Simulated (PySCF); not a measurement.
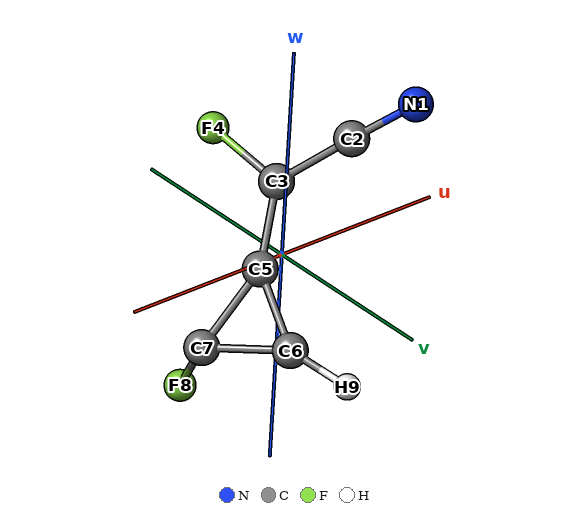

The lines u, v and w are the principal axes of the g tensor. Charge −1, doublet. The computed structure is the end point of a GFN2-xTB optimisation. No frequency run is at hand to confirm it as a minimum. Method: UKS B3LYP, pcH-1 on C F H N, non-relativistic, mean-field spin-orbit, GIAO (PySCF 2.14.0).

Question. Along which axis does g lie farthest from the free-electron value?

Answer. Along w: the shift is 1421 ppm.

Give the principal values and shifts.

```json
{"axis": "u", "g": "2.00182", "shift (ppm)": "−500"}
{"axis": "v", "g": "2.00345", "shift (ppm)": "1133"}
{"axis": "w", "g": "2.00374", "shift (ppm)": "1421"}
```

Timing: the PySCF run behind this (9 atoms in its input) needed 37 s on one thread of Arm Neoverse V2, with a peak memory of 0.8 GiB. The host was shared with other jobs.
